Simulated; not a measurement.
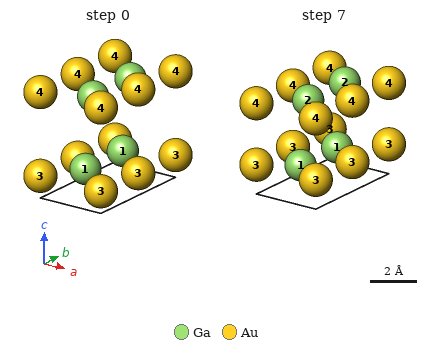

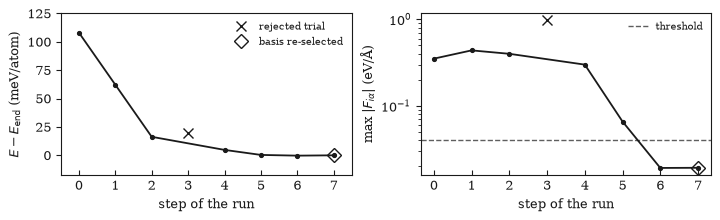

First and last geometry of a relaxation of a free-standing layer of GaAu (a generated structure, set up in P-3m1) (coarse preliminary run), with the history of the run. Style: spheres-only. Shown: the 1 × 2 repeat of the cell, outlined in the plane, without the vacuum, slightly off an axis.

Level of theory: DFT PBE+D3(BJ), scalar-relativistic, plane waves, PAW. Set-up: plane-wave cutoff 420 eV; k-point mesh 6 × 6 × 1; occupations gaussian; smearing width 0.1 eV; no spin polarisation; cell and atoms relaxed; force threshold 0.04 eV/Å; at most 70 steps.

What do the curves and the structures tell?

Answer. It converged. The energy falls by 108 meV per atom in 5 accepted moves (7 points after the start). Largest force component: 0.35 eV/Å at the start, 0.019 eV/Å at the end. The line search rejected the trial step at point 3 of the run, counted from 0. At 1 point the geometry stayed and the basis and grid were re-selected for the new cell (energy shift of 0.3 meV per atom at most each time). The largest moves relative to the cell and the layer's centre, 0.50 Å, are those of Au3 and Au4. Au3 goes along the normal (+c). Largest moves by element: Au 0.50 Å, Ga 0.18 Å. In the plane the drawn cell goes a 4.369 → 4.284 Å (−1.9 %), b 8.738 → 8.569 Å (−1.9 %). Near-neighbour distances that change, for instance: Au3–Au4 3.780 → 2.773 Å, Ga1–Au3 2.523 → 2.495 Å. New near contacts form, among them: Au3–Au4 (3.78 → 2.77 Å). The program noted that it reset the height of the cell.

The PBE+D3(BJ) cell relaxation behind this (4 atoms in its input) needed 1.8 min (wall time) on one thread of Intel Xeon at 2.7 GHz, with a peak memory of 0.69 GiB. The command was `dft run input.yaml --threads 1 --pin off --max-ram 2560MiB --backend cpu --events-out ev --progress --plain --runs-dir out`. The host was shared with other jobs. The program was a development build.
